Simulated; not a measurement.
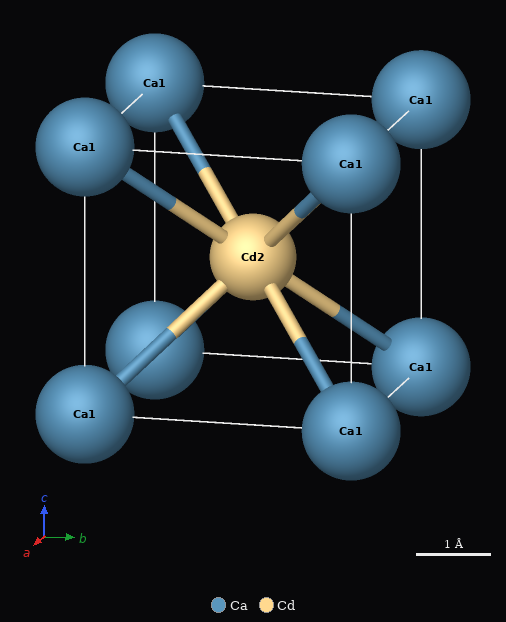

Fig. 1: The structure as given in the input (ball-and-stick view of the cell of the calculation, seen slightly off an axis; atoms are numbered from 1 in the order of the input). Near neighbours in the crystal (not all of them lie inside the picture): Ca has 8 Cd at 3.26 Å; Cd has 8 Ca at 3.26 Å.

**CaCd: single-point calculation**

CaCd (Pm-3m, 2 atoms in the cell), computed with DFT, PBEsol, all-electron LAPW, scalar-relativistic, no spin polarisation.

It belongs to a series of runs on one base structure; here: reactant 1, LAPW. Figures and captions count atoms from 1; the log counts them from 0 in places.

What the program printed
```
LAPW: plane waves up to 6.627 Å⁻¹, error target 5.0e-4 eV per atom; small_component_spin mean_spin; Ca in spheres of 1.533 Å, 10 of its electrons in bands, Dirac shells []; Cd in spheres of 1.732 Å, 20 of its electrons in bands, Dirac shells [] (how accurate: hamiltonian.pseudopotentials.lapw.basis_error, Limitations)
Engine: dft, x86_64-unknown-linux-gnu
Pseudopotentials: kind: all_electron
Pseudopotential: Ca, LAPW, valence charge 10, lapw/all_electron/scalar/gaussian/Ca, Koelling and Harmon's equation, gaussian nucleus
Pseudopotential: Cd, LAPW, valence charge 20, lapw/all_electron/scalar/gaussian/Cd, Koelling and Harmon's equation, gaussian nucleus
Functional definition: PBEsol
  exchange = pbesol_x
  correlation = pbesol_c
Crystal: 2 atoms, lattice volume = 53.581 Å³
Basis set: ecut = 167.33671630421216 eV, 251 PW (Γ), exchange–correlation at level 2
Bands: 19, of which v1, the nominal top of the filled ones, is band 15 counted from 1 (14 counted from 0)
Symmetry: 48 space group operations
Space group: Pm-3m (ITA 221), of the structure as read, at distance tolerance 3.8e-5 Å
k-points: 56 of 1000
Non-local potential: Ca, projectors of the file, none
Non-local potential: Cd, projectors of the file, none
Initial density: superposition of atomic densities (chi_scale 0.1, normalization cell, long waves kept (reshape's long-wave potential 0.00 eV rms))
Initial wavefunctions: plane waves of lowest kinetic energy (no species holds an atomic orbital)
Functional: x = pbesol(κ = 0.804, μ = 0.12345679012345678), c = pbesol(β = 0.046)
iter 1 solved again at ethr=1.91e-4 eV; its pass at ethr=1.00e-1 eV (dr2=5.74e-2 eV) is discarded
SCF iter   1: F=—  HF=-170657.383400 eV  |F-HF|=—  |Δ(HF+E_count)|=         —  Δρ=8.57e-3  dr2=5.74e-2  ethr=1.91e-4  ⟨swp⟩=3.0  Hψ=7455  notcnv=0
preconditioner: auto → Kerker (q_TF=auto, 2.477 Å⁻¹)  [metal: Δε(μ)=0.068 eV  Ē_g=13.158 eV  σ=0.050 eV  W_gap=0.31  n_scr=18 (ndim 8)  ℏωp=22.7 eV  f_vac=0.000  D(μ)=1.22/eV (n_scr^D=6)]
SCF iter   2: F=—  HF=-170657.180023 eV  |F-HF|=—  |Δ(HF+E_count)|=   2.03e-1  Δρ=3.23e-3  dr2=6.16e-3  ethr=1.91e-4  ⟨swp⟩=3.0  Hψ=3818  notcnv=0
SCF iter   3: F=—  HF=-170657.146402 eV  |F-HF|=—  |Δ(HF+E_count)|=   3.36e-2  Δρ=2.76e-3  dr2=3.83e-3  ethr=2.05e-5  ⟨swp⟩=2.6  Hψ=3256  notcnv=0
SCF iter   4: F=—  HF=-170657.146271 eV  |F-HF|=—  |Δ(HF+E_count)|=   1.31e-4  Δρ=1.52e-3  dr2=1.47e-3  ethr=1.28e-5  ⟨swp⟩=2.2  Hψ=3225  notcnv=0
SCF iter   5: F=—  HF=-170657.146620 eV  |F-HF|=—  |Δ(HF+E_count)|=   3.49e-4  Δρ=5.31e-4  dr2=2.37e-4  ethr=4.89e-6  ⟨swp⟩=2.0  Hψ=3205  notcnv=0
iter 6 solved again at ethr=1.23e-8 eV; its pass at ethr=7.90e-7 eV (dr2=3.70e-6 eV) is discarded
SCF iter   6: F=—  HF=-170657.146591 eV  |F-HF|=—  |Δ(HF+E_count)|=   2.84e-5  Δρ=6.56e-5  dr2=3.69e-6  ethr=1.23e-8  ⟨swp⟩=2.1  Hψ=5369  notcnv=0
SCF iter   7: F=—  HF=-170657.146585 eV  |F-HF|=—  |Δ(HF+E_count)|=   5.94e-6  Δρ=2.88e-5  dr2=8.29e-7  ethr=1.23e-8  ⟨swp⟩=2.1  Hψ=3215  notcnv=0
SCF iter   8: F=—  HF=-170657.146585 eV  |F-HF|=—  |Δ(HF+E_count)|=   2.63e-7  Δρ=1.70e-5  dr2=4.03e-7  ethr=2.76e-9  ⟨swp⟩=2.0  Hψ=3205  notcnv=0
SCF iter   9: F=-170657.146585 eV  HF=-170657.146585 eV  |F-HF|=1.16e-7  |Δ(HF+E_count)|=   8.18e-8  Δρ=5.62e-6  dr2=5.18e-8  ethr=1.34e-9  ⟨swp⟩=2.0  Hψ=3205  notcnv=0
SCF 1 converged in 9 iterations: F = -170657.146585 eV  dr2 = 5.18e-8
```

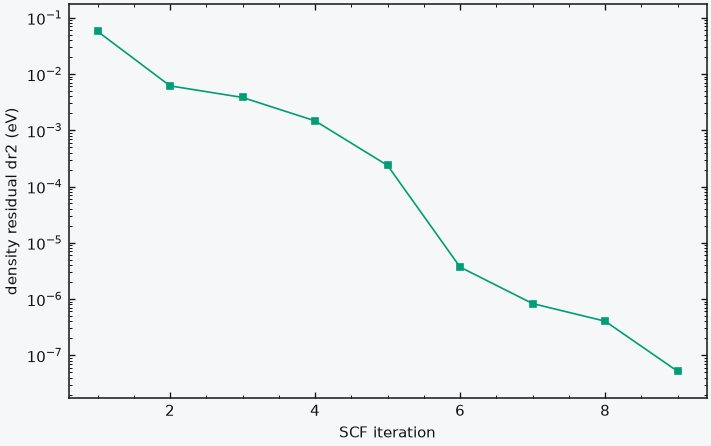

Fig. 2: Convergence of the self-consistent field: density residual dr2 against the SCF iteration. The residual falls at every step.

```
SCF converged after 9 iterations
Free energy (F): -170657.146585 eV
Harris-Foulkes:  -170657.146585 eV  (|F-HF|=1.16e-7)
Internal energy: -170657.136774 eV  (E = F + TS)
E sigma→0 (E₀):  -170657.141679 eV
Entropy (-TS):   -0.009811 eV (-4.906 meV/atom)
Fermi energy:    10.318179 eV
--- Per-component energies (eV) ---
  E_band       = -584.439157
  E_kinetic    = 178023.741544
  E_xc         = -5098.572204
  E_electrostatic = -343582.306114  (all electrons and nuclei)
  E_smearing   = -0.009811  (= −TS)
  E_closure    = 0.000000  (closes the sum)
  E_atoms      = -170653.115266  (free atoms, spherical and without spin; not in F)
  Σ components = -170657.146585   (vs F -170657.146585, Δ=0.00e0)
  Basis errors (estimates in eV, not in F): energy 1.3e-4 per atom: plane waves 1.2e-4 (6.2e-5 summed), levels above the bands 9.3e-35, relativity 6.7e-9, radial functions 1.4e-5, core shells 2.0e-7; eigenvalues (radial functions only) 1.1e-6; not estimated: angular momenta, meshes, grids; target (lapw.basis_error) 5.0e-4; muffin-tin radii Ca 1.533 Å, Cd 1.732 Å
--- Forces (eV/Å), atoms counted from 1 ---
  atom   1  Ca    -0.00000000     0.00000000    -0.00000000
  atom   2  Cd     0.00000000    -0.00000000     0.00000000
  max |Σ_I F_I| component: 3.25e-31 eV/Å
--- Stress (GPa, compression-positive) ---
        0.009031       0.000000      -0.000000
        0.000000       0.009031       0.000000
       -0.000000       0.000000       0.009031
  P = ⅓ Tr σ = 0.0090 GPa (0.090 kbar)
--- Band table (eV; the first three rows and the last of 56) ---
  k-point 0: bands = ["-92.1456", "-53.2154", "-53.2154", "-53.2154", "-30.6512", "-11.7026", "-11.7026", "-11.7026", "1.7108", "1.7108", "1.9655", "1.9655", "1.9655", "4.0261", "11.9389", "11.9389", "14.8052", "14.8052", "14.8052"]
  k-point 1: bands = ["-92.1456", "-53.2155", "-53.2154", "-53.2154", "-30.6503", "-11.7149", "-11.7017", "-11.7017", "1.7149", "1.7340", "1.9587", "1.9587", "1.9672", "4.1470", "11.7201", "11.9597", "14.1119", "14.1119", "14.4969"]
  k-point 2: bands = ["-92.1456", "-53.2159", "-53.2154", "-53.2154", "-30.6482", "-11.7470", "-11.6993", "-11.6993", "1.7257", "1.7940", "1.9409", "1.9409", "1.9717", "4.5075", "10.9119", "12.0163", "13.5393", "13.5393", "14.3293"]
  k-point 55: bands = ["-92.1455", "-53.2165", "-53.2165", "-53.2165", "-30.6269", "-11.7970", "-11.7970", "-11.7970", "1.7860", "1.7860", "1.7860", "2.1460", "2.1460", "9.7717", "9.7717", "9.7717", "10.4956", "14.7980", "14.7980"]
```

This output came from the following input.

Input
```yaml
crystal:
  lattice:
    - [3.7699630791, 0.0, 0.0]
    - [0.0, 3.7699630791, 0.0]
    - [0.0, 0.0, 3.7699630791]
  atoms:
    - { symbol: Ca, position: [0.0, 0.0, 0.0] }
    - { symbol: Cd, position: [0.5, 0.5, 0.5] }
kpoints:
  mp_grid: { grid: [10, 10, 10] }
scf:
  occupations: { method: fermi_dirac, width: 0.05 }
hamiltonian:
  xc: pbesol
  pseudopotentials: { kind: all_electron, lapw: { basis_error: 0.0005 } }
output:
  forces: true
  stress: true
  eigenvalues: true
```

Run as:
```bash
dft run input.yaml --threads 2 --pin off --max-ram 5120MiB --backend cpu --events-out ev --progress --plain --runs-dir out
```

Results in brief

- outcome: converged
- space group (tolerance 0.01 Å): Pm-3m (221)
- electrons in bands (core shells apart): 30
- free energy: −170657.1466 eV
- Fermi energy: 10.318 eV
- pressure: 0.01 GPa
- largest force (length of the vector): under 0.001 eV/Å
- hardware: 2 threads of Intel Xeon @ 2.50GHz (Skylake/Cascade Lake), 16 GiB of memory available, shared host
- wall time: 8.6 s (CPU time 16 s)
- peak memory: 0.39 GiB
